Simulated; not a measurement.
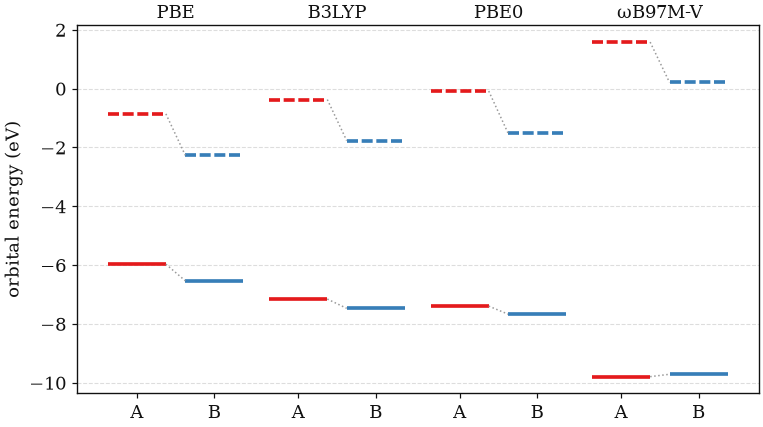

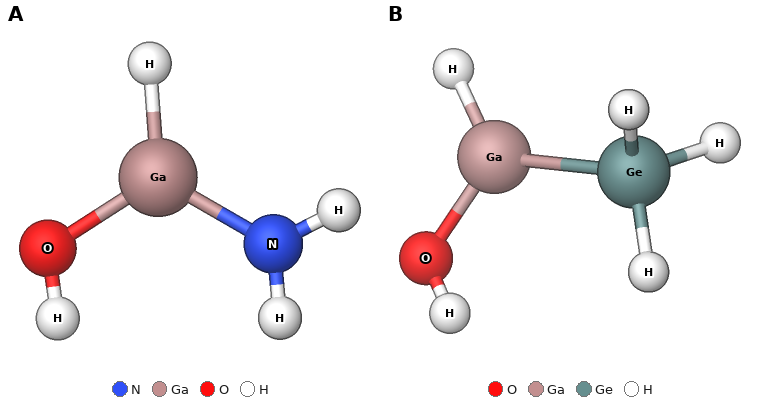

One change: A, GaNH₄O (SMILES [NH2][GaH][OH]), becomes B, GaGeH₅O (SMILES [OH][GaH][GeH3]). NH₂ on Ga is replaced by GeH₃. HOMO (solid) and LUMO (dashed) computed in def2-TZVPP at PBE0-D4/def2-TZVP geometries, both minima by their frequencies, gas phase. Empty levels above zero depend strongly on the basis.

What does the change do to HOMO and LUMO?

Answer. PBE: the HOMO falls by 0.56 eV, the LUMO falls by 1.41 eV, and the separation goes from 5.11 to 4.27 eV. B3LYP: the HOMO falls by 0.32 eV, the LUMO falls by 1.39 eV, and the separation goes from 6.78 to 5.70 eV. PBE0: the HOMO falls by 0.27 eV, the LUMO falls by 1.43 eV, and the separation goes from 7.31 to 6.15 eV. ωB97M-V: the HOMO rises by 0.08 eV, the LUMO falls by 1.37 eV, and the separation goes from 11.38 to 9.92 eV.

Do the functionals agree on the effect?

Answer. Not on every direction; the HOMO shift lies between −0.56 and 0.08 eV and the LUMO shift between −1.43 and −1.37 eV, while the separations themselves differ by up to 6.3 eV between functionals.
